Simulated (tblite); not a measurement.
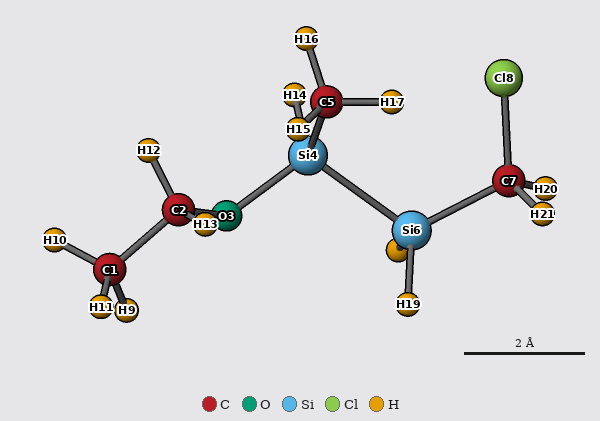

Figure 1. The structure as given in the input (ball-and-stick view, seen at a tilt; atoms are numbered from 1 in the order of the input).

## Run report: C$_{4}$H$_{13}$ClOSi$_{2}$, geometry relaxation (part 1 of 4)

C$_{4}$H$_{13}$ClOSi$_{2}$, computed with GFN2-xTB geometry optimisation, gas phase (tblite 0.8.0).

It belongs to a series of runs on one base structure; here: H on Si replaced by OC2H5.

## Log
```
step      E/eV     max force
  0    -741.82675    2.983
  1    -742.18354    0.994
  2    -742.26511    0.710
  3    -742.33700    0.508
  4    -742.38574    0.466
  5    -742.41689    0.435
  6    -742.44554    0.421
  7    -742.46875    0.310
  8    -742.48685    0.278
  9    -742.50246    0.322
 10    -742.51558    0.324
 11    -742.52526    0.226
 12    -742.53200    0.213
 13    -742.53638    0.153
 14    -742.53943    0.127
 15    -742.54179    0.118
 16    -742.54368    0.128
 17    -742.54546    0.100
 18    -742.54742    0.116
 19    -742.54987    0.125
 20    -742.55315    0.152
 21    -742.55742    0.170
 22    -742.56225    0.169
 23    -742.56674    0.152
 24    -742.57035    0.122
 25    -742.57325    0.115
 26    -742.57640    0.130
 27    -742.58088    0.181
 28    -742.58706    0.258
 29    -742.59520    0.268
 30    -742.60452    0.199
 31    -742.61382    0.186
 32    -742.62294    0.276
 33    -742.63205    0.359
 34    -742.63161    0.544
 35    -742.64665    0.223
 36    -742.65285    0.190
 37    -742.66907    0.261
 38    -742.67468    0.226
 39    -742.68640    0.171
 40    -742.69035    0.163
 41    -742.69384    0.214
 42    -742.69815    0.200
 43    -742.70448    0.238
 44    -742.71287    0.258
 45    -742.71946    0.193
 46    -742.72525    0.150
 47    -742.72870    0.259
 48    -742.73231    0.170
 49    -742.73530    0.097
 50    -742.73958    0.133
 51    -742.74108    0.108
 52    -742.74376    0.120
 53    -742.74685    0.102
 54    -742.75086    0.124
 55    -742.75486    0.168
 56    -742.75540    0.260
 57    -742.76067    0.120
 58    -742.76234    0.106
 59    -742.76614    0.134
 60    -742.76821    0.121
 61    -742.77091    0.107
 62    -742.77250    0.081
 63    -742.77379    0.078
 64    -742.77502    0.072
 65    -742.77629    0.080
 66    -742.77736    0.066
 67    -742.77828    0.074
 68    -742.77916    0.054
 69    -742.77987    0.046
 70    -742.78049    0.044
 71    -742.78104    0.054
 72    -742.78188    0.057
 73    -742.78274    0.060
 74    -742.78349    0.052
 75    -742.78402    0.047
 76    -742.78455    0.058
 77    -742.78525    0.063
 78    -742.78614    0.073
 79    -742.78702    0.066
 80    -742.78772    0.052
 81    -742.78831    0.051
 82    -742.78897    0.062
 83    -742.78976    0.077
 84    -742.79060    0.069
 85    -742.79136    0.064
 86    -742.79215    0.070
 87    -742.79319    0.095
 88    -742.79453    0.096
 89    -742.79585    0.077
 90    -742.79691    0.059
 91    -742.79760    0.062
 92    -742.79848    0.075
 93    -742.79954    0.086
 94    -742.80067    0.069
 95    -742.80138    0.052
 96    -742.80188    0.074
 97    -742.80236    0.052
 98    -742.80298    0.038
 99    -742.80320    0.028
100    -742.80335    0.030
101    -742.80349    0.032
102    -742.80364    0.025
103    -742.80378    0.025
104    -742.80389    0.020
105    -742.80398    0.022
106    -742.80407    0.024
107    -742.80421    0.026
108    -742.80441    0.032
109    -742.80463    0.040
110    -742.80480    0.031
111    -742.80490    0.023
112    -742.80498    0.020
113    -742.80507    0.026
114    -742.80517    0.026
115    -742.80523    0.017
116    -742.80527    0.016
117    -742.80530    0.013
118    -742.80534    0.017
119    -742.80539    0.016
120    -742.80543    0.010
121    -742.80546    0.012
122    -742.80549    0.012
123    -742.80552    0.012
124    -742.80556    0.015
125    -742.80559    0.014
126    -742.80562    0.016
127    -742.80566    0.017
128    -742.80573    0.015
129    -742.80581    0.020
130    -742.80590    0.024
131    -742.80598    0.021
132    -742.80604    0.018
133    -742.80608    0.014
134    -742.80611    0.014
135    -742.80615    0.015
136    -742.80618    0.012
137    -742.80620    0.013
138    -742.80623    0.014
139    -742.80627    0.015
140    -742.80630    0.017
141    -742.80633    0.013
142    -742.80635    0.011
143    -742.80637    0.008
```

## Trajectory as extended XYZ (Å, eV, eV/Å), 39 of the 144 frames kept, from step=0 to step=143
```
21
Properties=species:S:1:pos:R:3:forces:R:3 step=0 energy=-741.82675
C     3.4553    0.8371    0.1201    0.0650   1.0120  -0.3310
C     2.2220   -0.0754    0.2551    2.8070  -0.4180   0.4950
O     1.2362    0.4582   -0.4930   -2.9230  -0.5480  -0.2320
Si   -0.2492   -0.3687   -0.5160    1.2770   0.4110  -0.9540
C    -0.3615   -1.7461    0.7404   -0.3340  -1.1600   0.4640
Si   -1.8609    1.1575   -0.2466    1.7960   1.4640  -0.0710
C    -3.5261    0.4375    0.0608   -2.1430   1.1380   0.7510
Cl   -3.6486   -1.2899   -0.2183   -0.1490  -0.3460   0.0750
H     3.1195    1.7888   -0.3468    0.1670  -0.5220   0.2960
H     4.2071    0.4137   -0.5557   -0.1210   0.1070   0.4220
H     3.8766    1.0987    1.0949    0.1220  -0.2370  -0.3200
H     2.5519   -1.0443   -0.1856   -0.4880   0.0340   0.6570
H     2.0319   -0.1616    1.3536   -0.3870  -0.2050  -0.7960
H    -0.4063   -0.9700   -1.8500    0.2970  -0.1380  -0.0860
H     0.3540   -1.6586    1.5622   -0.1640  -0.0520  -0.1930
H    -0.2113   -2.7461    0.2644   -0.1550   0.7640   0.5190
H    -1.3776   -1.7250    1.1788    0.6420  -0.3000  -0.1390
H    -1.8831    1.9422   -1.4902   -0.2580   0.1940   0.1650
H    -1.4286    2.0170    0.9023   -0.5300   0.0300  -0.3200
H    -4.2918    0.9312   -0.5893    0.4710  -0.4660   0.4660
H    -3.8182    0.7207    1.1133    0.0080  -0.7600  -0.8680
21
Properties=species:S:1:pos:R:3:forces:R:3 step=4 energy=-742.38574
C     3.4755    0.8780    0.1060   -0.0870  -0.1180  -0.0180
C     2.3014   -0.0679    0.2462   -0.3500  -0.2520   0.0310
O     1.1745    0.4080   -0.4436    0.0740   0.1370  -0.0850
Si   -0.2294   -0.3991   -0.5590   -0.2000  -0.0420   0.0350
C    -0.3668   -1.7654    0.7473   -0.0140  -0.0370  -0.0070
Si   -1.7907    1.2149   -0.2517   -0.1990  -0.1570  -0.1090
C    -3.5546    0.4942    0.0751    0.2180  -0.1190  -0.0770
Cl   -3.6619   -1.2835   -0.2049    0.0200   0.2950   0.0400
H     3.1190    1.7929   -0.3428    0.0160   0.2460  -0.0640
H     4.2184    0.4283   -0.5324    0.3140   0.0920  -0.1570
H     3.8997    1.0892    1.0773    0.1750   0.0970   0.0720
H     2.5295   -1.0610   -0.1387    0.2220  -0.1610   0.0090
H     2.0101   -0.1785    1.2900    0.1110  -0.0150   0.2430
H    -0.3736   -0.9966   -1.8780    0.2270  -0.2690  -0.3050
H     0.3471   -1.6653    1.5558    0.0870   0.0400   0.0470
H    -0.2193   -2.7331    0.2934    0.0400  -0.2970   0.0130
H    -1.3546   -1.7577    1.1827   -0.1470  -0.1320   0.1310
H    -1.9102    1.9811   -1.4880   -0.1340   0.3100   0.0060
H    -1.4726    2.0503    0.8983   -0.1770   0.3650   0.1210
H    -4.3020    0.9217   -0.5825   -0.0510   0.1030   0.0150
H    -3.8483    0.6665    1.1040   -0.1430  -0.0850   0.0600
21
Properties=species:S:1:pos:R:3:forces:R:3 step=8 energy=-742.48685
C     3.4784    0.8790    0.0952    0.0250  -0.0050   0.0030
C     2.2941   -0.0891    0.2462    0.2050   0.0990   0.0600
O     1.1599    0.3917   -0.4323    0.0260  -0.2270  -0.0230
Si   -0.2504   -0.4288   -0.5850    0.0400  -0.0200  -0.0320
C    -0.3749   -1.7902    0.7511   -0.0450  -0.0870  -0.0360
Si   -1.7927    1.2341   -0.2627   -0.0400   0.1250   0.0540
C    -3.5490    0.5094    0.0767   -0.1630   0.0420   0.0640
Cl   -3.6622   -1.2449   -0.1994    0.0560  -0.2190  -0.1620
H     3.1273    1.8171   -0.3429    0.0390  -0.2210   0.0850
H     4.2604    0.4611   -0.5410   -0.1990   0.0820  -0.0170
H     3.9303    1.0980    1.0645   -0.1260  -0.0270  -0.1200
H     2.5555   -1.0926   -0.1171    0.0010   0.1590  -0.0300
H     2.0229   -0.1897    1.3037    0.1220   0.0300   0.0160
H    -0.3113   -1.0544   -1.9303    0.1360  -0.0180   0.1870
H     0.3529   -1.6616    1.5527   -0.0720   0.0130  -0.1210
H    -0.2162   -2.7739    0.3158    0.0190  -0.0260   0.0830
H    -1.3617   -1.7995    1.2059    0.0580  -0.0660   0.0050
H    -1.9490    2.0563   -1.4770   -0.0570   0.0810   0.1680
H    -1.5333    2.1231    0.8987   -0.1410  -0.0150  -0.2320
H    -4.3081    0.9387   -0.5725    0.0490   0.1210   0.0150
H    -3.8816    0.6333    1.1041    0.0660   0.1780   0.0340
21
Properties=species:S:1:pos:R:3:forces:R:3 step=11 energy=-742.52526
C     3.4793    0.8742    0.0915    0.0150   0.0580   0.0090
C     2.3056   -0.0929    0.2555   -0.0150  -0.0090  -0.0440
O     1.1619    0.3608   -0.4355    0.1160  -0.1040   0.1420
Si   -0.2584   -0.4414   -0.5944    0.0080  -0.0180   0.1510
C    -0.3848   -1.8121    0.7469    0.0050   0.0810  -0.0740
Si   -1.8063    1.2476   -0.2638    0.0420  -0.1860  -0.0690
C    -3.5626    0.5135    0.0831    0.1090  -0.0240  -0.0530
Cl   -3.6538   -1.2487   -0.2199   -0.0220   0.0720  -0.0820
H     3.1329    1.8061   -0.3351   -0.1740   0.1220  -0.0760
H     4.2576    0.4840   -0.5546   -0.0500  -0.1270  -0.1110
H     3.9298    1.1007    1.0499    0.0360  -0.0240   0.1470
H     2.5742   -1.0878   -0.1148    0.0220   0.0070   0.0330
H     2.0495   -0.1891    1.3205    0.0420   0.0270  -0.1320
H    -0.2637   -1.0849   -1.9295    0.0310   0.0130   0.1360
H     0.3482   -1.6566    1.5361   -0.0140   0.0050  -0.0370
H    -0.2109   -2.8018    0.3346    0.0010  -0.0150   0.0010
H    -1.3618   -1.8271    1.2182   -0.0070  -0.0460  -0.0250
H    -1.9748    2.1037   -1.4491   -0.0410   0.0400   0.0560
H    -1.5791    2.1585    0.8708   -0.0360   0.0510  -0.0160
H    -4.3047    0.9646   -0.5659   -0.0790   0.0230  -0.0220
H    -3.8869    0.6455    1.1098    0.0130   0.0520   0.0660
21
Properties=species:S:1:pos:R:3:forces:R:3 step=15 energy=-742.54179
C     3.4812    0.8835    0.0886   -0.0350  -0.0050  -0.0290
C     2.3165   -0.0961    0.2555    0.0420  -0.0120   0.0250
O     1.1689    0.3415   -0.4232   -0.0210   0.0770   0.0000
Si   -0.2553   -0.4470   -0.5802    0.0280   0.0020  -0.0010
C    -0.3894   -1.8189    0.7423    0.0020  -0.0560   0.0700
Si   -1.8053    1.2358   -0.2705    0.0090   0.0870   0.0220
C    -3.5623    0.5166    0.0808   -0.0230   0.0490  -0.0140
Cl   -3.6555   -1.2390   -0.2417   -0.0480   0.0300  -0.0410
H     3.1117    1.8131   -0.3385   -0.0150  -0.0320   0.0430
H     4.2441    0.4788   -0.5729   -0.0540   0.0550   0.0070
H     3.9329    1.0976    1.0561    0.0080   0.0010  -0.1180
H     2.5897   -1.0901   -0.1103    0.0600  -0.0290   0.0160
H     2.0663   -0.1865    1.3173    0.0190  -0.0300   0.0510
H    -0.2407   -1.0947   -1.9073   -0.0070  -0.0070   0.0280
H     0.3453   -1.6532    1.5258    0.0130  -0.0140   0.0530
H    -0.2085   -2.8119    0.3401    0.0090   0.0120  -0.0410
H    -1.3636   -1.8444    1.2179   -0.0310  -0.0180  -0.0140
H    -1.9905    2.1256   -1.4291   -0.0040  -0.0300  -0.0060
H    -1.6027    2.1752    0.8530    0.0010  -0.0390  -0.0260
H    -4.3097    0.9751   -0.5618   -0.0020  -0.0030   0.0210
H    -3.8820    0.6557    1.1123    0.0490  -0.0390  -0.0490
21
Properties=species:S:1:pos:R:3:forces:R:3 step=19 energy=-742.54987
C     3.4733    0.8867    0.0802    0.0250  -0.0110   0.0050
C     2.3252   -0.1027    0.2613   -0.0480   0.0050   0.0250
O     1.1731    0.3446   -0.4094    0.0140  -0.1010   0.0640
Si   -0.2490   -0.4488   -0.5655   -0.0370   0.0120   0.0280
C    -0.3903   -1.8303    0.7533    0.0110   0.0670  -0.0470
Si   -1.8021    1.2414   -0.2735   -0.0040  -0.0530  -0.0390
C    -3.5613    0.5272    0.0719    0.0070  -0.0420  -0.0240
Cl   -3.6703   -1.2232   -0.2673   -0.0090  -0.0310  -0.0460
H     3.0899    1.8149   -0.3320   -0.0370   0.0150  -0.0040
H     4.2264    0.4889   -0.5900    0.0360   0.0390  -0.1130
H     3.9418    1.0983    1.0351    0.0600   0.0380   0.0380
H     2.6129   -1.0967   -0.1025   -0.0660   0.0590  -0.0010
H     2.0824   -0.1940    1.3261    0.0160  -0.0290   0.0070
H    -0.2291   -1.1033   -1.8874   -0.0130  -0.0060  -0.0070
H     0.3448   -1.6587    1.5366   -0.0630  -0.0810   0.0520
H    -0.2038   -2.8155    0.3332    0.0200   0.0230   0.0280
H    -1.3722   -1.8611    1.2147    0.0400  -0.0220   0.0100
H    -2.0009    2.1327   -1.4235    0.0220   0.0020  -0.0860
H    -1.6147    2.1800    0.8430    0.0380   0.0380   0.0860
H    -4.3175    0.9853   -0.5566   -0.0170   0.0870  -0.0160
H    -3.8673    0.6513    1.1063    0.0050  -0.0080   0.0420
21
Properties=species:S:1:pos:R:3:forces:R:3 step=23 energy=-742.56674
C     3.4643    0.8941    0.0607    0.0740   0.1050   0.0080
C     2.3419   -0.1135    0.2870    0.1010   0.0030  -0.0010
O     1.1789    0.3256   -0.3568   -0.0780   0.0460  -0.0050
Si   -0.2452   -0.4487   -0.5271   -0.0580  -0.0310  -0.0320
C    -0.3891   -1.8412    0.7719   -0.0410  -0.0850   0.0470
Si   -1.7967    1.2525   -0.2878   -0.0850   0.0200   0.0250
C    -3.5640    0.5424    0.0453   -0.0260  -0.0180   0.0470
Cl   -3.7110   -1.1985   -0.3459    0.0350   0.0720  -0.0390
H     3.0285    1.8166   -0.3124    0.0040   0.0360  -0.0050
H     4.1883    0.5335   -0.6654   -0.0610   0.0200  -0.0230
H     3.9838    1.1124    0.9872    0.0620  -0.0120   0.0490
H     2.6408   -1.0954   -0.0865   -0.0690  -0.1100  -0.0690
H     2.1245   -0.2233    1.3543    0.0410   0.0560   0.0550
H    -0.2141   -1.1211   -1.8416   -0.0270   0.0210  -0.0220
H     0.3201   -1.7029    1.5858   -0.0390   0.0130  -0.0170
H    -0.1843   -2.8103    0.3238    0.0300  -0.0230   0.0330
H    -1.3794   -1.9052    1.2089   -0.0310   0.0060   0.0140
H    -2.0105    2.1383   -1.4450    0.0910  -0.0380  -0.0180
H    -1.6230    2.1913    0.8448    0.0170  -0.0500  -0.0720
H    -4.3353    1.0372   -0.5452    0.1170  -0.0040   0.0970
H    -3.8273    0.6331    1.0982   -0.0570  -0.0250  -0.0740
21
Properties=species:S:1:pos:R:3:forces:R:3 step=26 energy=-742.57640
C     3.4684    0.9070    0.0548   -0.0860  -0.0630   0.0010
C     2.3556   -0.1170    0.2972   -0.0590   0.0190  -0.0410
O     1.1745    0.3203   -0.3318    0.0300   0.0150   0.0710
Si   -0.2521   -0.4519   -0.5128    0.0510  -0.0150   0.0330
C    -0.3938   -1.8524    0.7824   -0.0350  -0.0180  -0.0040
Si   -1.8044    1.2557   -0.2924    0.0850  -0.0260  -0.0100
C    -3.5648    0.5442    0.0393    0.0510   0.0370   0.0310
Cl   -3.7227   -1.1816   -0.3855    0.0220  -0.0100  -0.0590
H     3.0043    1.8233   -0.3042    0.0660   0.0140   0.0680
H     4.1666    0.5565   -0.7025   -0.0420   0.0450   0.0540
H     4.0112    1.1181    0.9741   -0.0060  -0.0250  -0.1030
H     2.6394   -1.1038   -0.0889   -0.0260   0.0680   0.0140
H     2.1489   -0.2278    1.3708    0.0780   0.0560  -0.0870
H    -0.2139   -1.1249   -1.8271   -0.0300   0.0220  -0.0200
H     0.3030   -1.7214    1.6065    0.0050   0.0640  -0.0060
H    -0.1717   -2.8121    0.3253   -0.0080  -0.0720   0.0310
H    -1.3869   -1.9232    1.2090   -0.0720  -0.0350   0.0050
H    -1.9995    2.1337   -1.4602    0.0750  -0.0470   0.0140
H    -1.6212    2.1901    0.8396   -0.0010  -0.0150  -0.0620
H    -4.3295    1.0625   -0.5301   -0.0190   0.0320  -0.0150
H    -3.8202    0.6216    1.0906   -0.0800  -0.0440   0.0840
21
Properties=species:S:1:pos:R:3:forces:R:3 step=30 energy=-742.60452
C     3.4504    0.9362    0.0222    0.0430   0.0190  -0.1150
C     2.3896   -0.1230    0.3214   -0.0870   0.0850   0.0340
O     1.1607    0.3083   -0.2082   -0.0970   0.0090   0.0010
Si   -0.2497   -0.4765   -0.4418   -0.0060  -0.0790   0.0030
C    -0.4244   -1.9087    0.8245    0.0340   0.0620  -0.0580
Si   -1.7881    1.2511   -0.3153    0.0470  -0.1750   0.0490
C    -3.5594    0.5735    0.0279   -0.0770  -0.0510  -0.0090
Cl   -3.7639   -1.1069   -0.5653    0.0200   0.1510   0.0130
H     2.9306    1.8557   -0.2388    0.0410   0.0430   0.1150
H     4.0638    0.6581   -0.8269    0.0420  -0.0720  -0.0940
H     4.1059    1.1238    0.8719   -0.1360  -0.0900  -0.0520
H     2.6439   -1.1093   -0.0858    0.0820   0.1410  -0.0160
H     2.2750   -0.2287    1.4046   -0.0370  -0.0490   0.0700
H    -0.2125   -1.1352   -1.7680    0.0380   0.0240   0.0280
H     0.2385   -1.7631    1.6779   -0.0960   0.0170  -0.0430
H    -0.1337   -2.8458    0.3481   -0.1220   0.0180   0.1490
H    -1.4386   -2.0172    1.2051    0.1360  -0.0550  -0.0890
H    -1.9386    2.1064   -1.5039    0.0410  -0.0630  -0.0140
H    -1.6257    2.1949    0.7942    0.0450   0.1630   0.1040
H    -4.3183    1.1673   -0.4767    0.0130  -0.0430  -0.0140
H    -3.8145    0.5561    1.0871    0.0750  -0.0570  -0.0630
```

The GFN2-xTB geometry optimisation behind this (21 atoms in its input) needed 2.5 s of wall time on one thread of Arm Neoverse N1, with a peak memory of 0.18 GiB. The host was shared with other jobs.
